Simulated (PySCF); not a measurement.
CH$_{4}$NS$_{2}$, charge +1, SMILES `[NH4+].S=C=S`.

PySCF calculation, PBE/def2-TZVP, gas phase; geometry: GFN2-xTB. GFN2-xTB bond lengths at metals and heavier atoms can be off by up to 0.1 Å and shapes distorted, which carries into these values.

Input

```python
import numpy as np
from pyscf import gto, scf, dft
from pyscf.scf import atom_ks, atom_hf
from scipy.linalg import block_diag
from pyscf.dispersion import dftd3

def solve(mol, dm0=None, hcore=None):
    mf = (dft.UKS if mol.spin else dft.RKS)(mol, xc='pbe')
    mf.grids.level = 3
    mf = mf.density_fit(auxbasis='def2-universal-jkfit')
    mf.conv_tol, mf.max_cycle = 1e-8, 80
    if hcore is not None:
        mf.get_hcore = lambda *args: hcore
    mf.kernel(dm0)
    if not mf.converged:
        mf = mf.newton().run(mf.mo_coeff, mf.mo_occ, max_cycle=30)
    assert mf.converged, 'SCF not converged'
    return mf

mol = gto.M(atom='''
N      3.19542     0.67810     0.00001
H      3.60324     0.56002     0.93454
H      3.76471     0.16929    -0.68625
H      3.17236     1.67448    -0.24338
H      2.21530     0.27890    -0.00441
S     -2.31503     0.48813     0.00003
C     -0.92663    -0.17324     0.00006
S      0.46729    -0.88749    -0.00009
''', basis='def2-tzvp', charge=1, spin=0, verbose=4)
mol_a = gto.M(atom='''
N      3.19542     0.67810     0.00001
H      3.60324     0.56002     0.93454
H      3.76471     0.16929    -0.68625
H      3.17236     1.67448    -0.24338
H      2.21530     0.27890    -0.00441
ghost-S     -2.31503     0.48813     0.00003
ghost-C     -0.92663    -0.17324     0.00006
ghost-S      0.46729    -0.88749    -0.00009
''', basis='def2-tzvp', charge=1, spin=0, verbose=4)
mol_b = gto.M(atom='''
ghost-N      3.19542     0.67810     0.00001
ghost-H      3.60324     0.56002     0.93454
ghost-H      3.76471     0.16929    -0.68625
ghost-H      3.17236     1.67448    -0.24338
ghost-H      2.21530     0.27890    -0.00441
S     -2.31503     0.48813     0.00003
C     -0.92663    -0.17324     0.00006
S      0.46729    -0.88749    -0.00009
''', basis='def2-tzvp', charge=0, spin=0, verbose=4)
ab, a, b = solve(mol), solve(mol_a), solve(mol_b)
e_int = ab.e_tot - a.e_tot - b.e_tot
print('counterpoise-corrected interaction energy / kcal/mol', e_int * 627.5095)
def disp(atoms, charge):
    m = gto.M(atom=atoms, charge=charge, basis='sto-3g', spin=None, unit='Bohr', verbose=0)
    return dftd3.DFTD3Dispersion(m, xc='pbe', version='d3bj').get_dispersion()['energy']
e_disp = disp(mol._atom, mol.charge) - disp(mol._atom[:5], mol_a.charge) - disp(mol._atom[5:], mol_b.charge)
print('D3(BJ) part / kcal/mol', e_disp * 627.5095)
# spherically averaged free atoms, for the promolecule
atm = atom_ks.get_atm_nrks(mol, xc='pbe')
pro = block_diag(*[(atm[a[0]][2] * atm[a[0]][3]) @ atm[a[0]][2].T for a in mol._atom])
np.savez('result.npz', e_int=e_int, e_disp=e_disp, dm_a=a.make_rdm1(), dm_b=b.make_rdm1(), c=ab.mo_coeff, occ=ab.mo_occ, eps=ab.mo_energy, pro=pro, d=[f.dip_moment(verbose=0) for f in (ab, a, b)])
```

Launched as:

```sh
OMP_NUM_THREADS=1 python input.py
```

The run took 41 s on 1 thread of Arm Neoverse V2, on a shared host, peak memory 0.56 GiB.

Partitions, critical points and surface values were worked out afterwards from this run's density.

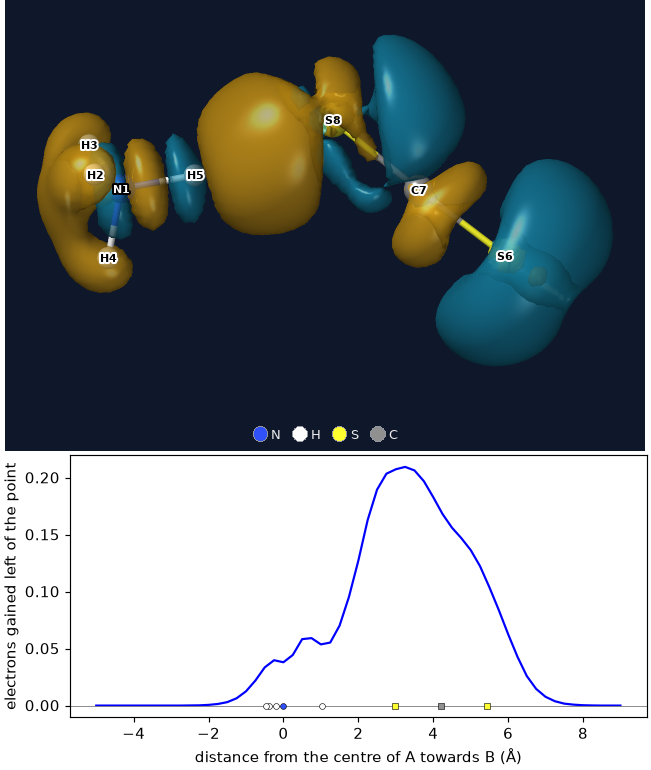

Density of the complex less the densities of the two fragments at the same geometry, ±0.006 e/Å³ (yellow: gain, teal: loss). Fragment A: NH4(+1) (atoms 1–5); fragment B: CS2. Below: the charge-displacement curve along the line of centres (A on the left).

Q: Which way does charge flow?

A: Hirshfeld charges show 0.094 e passing from B to A. By Hirshfeld charges, electrons gather most on S8 (−0.076 e) and leave S6 most (+0.148 e); 0.26 e is displaced in all.

Q: What is the interaction energy, and which contacts carry it?

A: The counterpoise-corrected interaction energy of the frozen fragments is −8.9 kcal/mol without dispersion correction and −10.0 kcal/mol with D3(BJ). The pair geometry is semi-empirical, not a minimum at this level. Contacts: H5···S8, hydrogen bond, 2.10 Å, ρ = 0.035 a.u. The pose is a local one from a semi-empirical search, not shown to be the most stable.
